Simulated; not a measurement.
## Electronic structure of CH$_{4}$OSi···HBr in real space

```yaml
atoms:
  - { symbol: Si, position_ang: [-0.7689, 0.7431, 0.1484] }
  - { symbol: Br, position_ang: [1.6608, -0.5068, -2.5281] }
  - { symbol: O, position_ang: [-0.4917, 1.1705, -1.2959] }
  - { symbol: H, position_ang: [0.5559, 0.4004, -1.9880] }
  - { symbol: H, position_ang: [-1.8076, 1.4552, 0.9295] }
  - { symbol: C, position_ang: [0.0884, -0.6111, 1.0393] }
  - { symbol: H, position_ang: [0.8343, -1.0744, 0.3911] }
  - { symbol: H, position_ang: [-0.6407, -1.3604, 1.3639] }
  - { symbol: H, position_ang: [0.5695, -0.2165, 1.9399] }
```

The product side of a reaction path; geometry: PBE0-D4/def2-TZVP.

Level of theory: RKS PBE0-D4/def2-TZVPP.

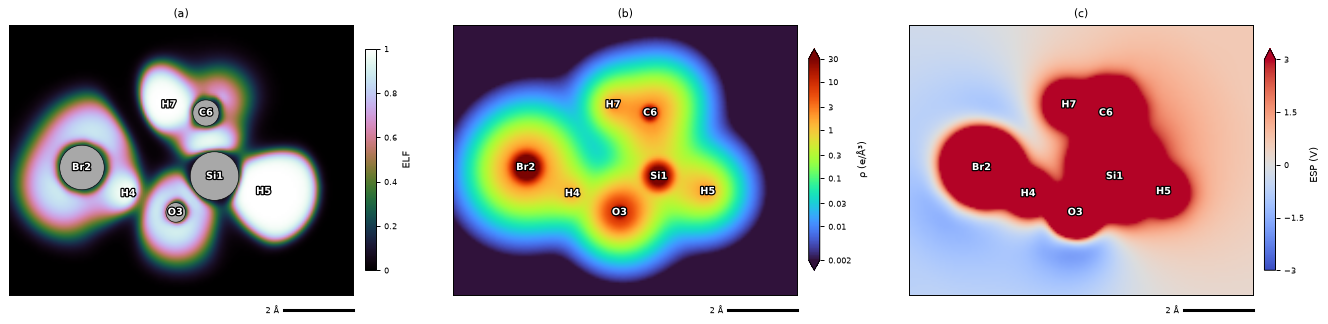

Figure 1. (a) ELF; (b) electron density; (c) molecular electrostatic potential on the plane of atoms H5, Si1 and C6. Grey discs cover the atomic cores in the ELF map.

### Read the bonding off the picture.

The section cuts through Si, Br, O, H and C sites.
O3···H4 (1.47 Å): the density falls to about 0.58 e/Å³ on the way; the ELF climbs to about 0.90 towards the hydrogen, as it does in any bond to H.
Si–O (1.53 Å): ρ at the midpoint is about 1.5 e/Å³; the ELF peaks at about 0.85 between the atoms; a short, strongly polar bond.
C–Si (1.83 Å): the density is about 1 e/Å³ at the midpoint; the ELF peaks at about 0.95 between the atoms: a shared electron pair.
C–H (1.09 Å): ρ is about 2 e/Å³ halfway; the ELF climbs to about 1 towards the hydrogen: a covalent bond by its length.
Si–H (1.48 Å): ρ at the midpoint is about 0.84 e/Å³; the ELF climbs to about 1 towards the hydrogen.
The ELF also peaks beside O3 and Br2, away from the bonds: lone-pair regions.
Outside the dense part of the complex the potential is most negative (−1.8 V) near O3.

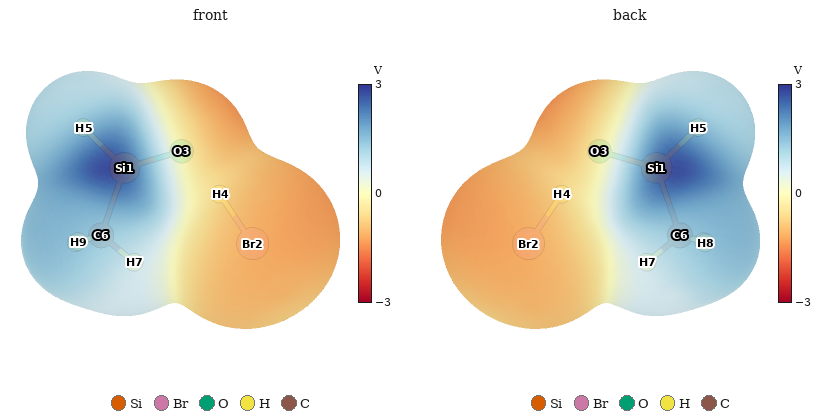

Figure 2. The molecular electrostatic potential painted on the density surface at 0.001 e/bohr³, seen from the front and from behind; red is negative and blue positive.

### Where is the surface potential most negative and most positive?

The most negative region (about −1.4 V) lies over Br2 and O3, the most positive (about +2.7 V) over Si1.

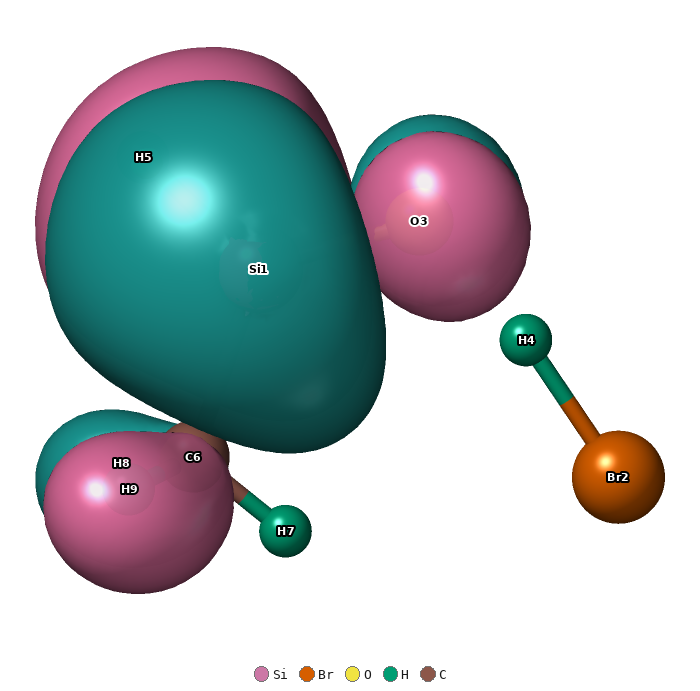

Figure 3. The LUMO at ±0.06 Å⁻³ᐟ² (teal and pink are the two phases), seen across its widest extent.

### Where does this orbital lie, and at what energy?

By Hirshfeld shares it lies mainly on Si1 (about 65 %), O3 (about 15 %), C6 (about 5 %) and H5 (about 5 %). Its energy is −2.38 eV.

Cost: a run of the PBE0-D4/def2-TZVPP calculation behind this (9 atoms in its input) took 2.7 s (wall time) on 4 threads of Arm Neoverse V1. Launch command: `dft run in.yaml --threads 4 --pin off --events-out ev --progress --plain --max-ram 9574MiB`. The host was shared, and the program was a development build.
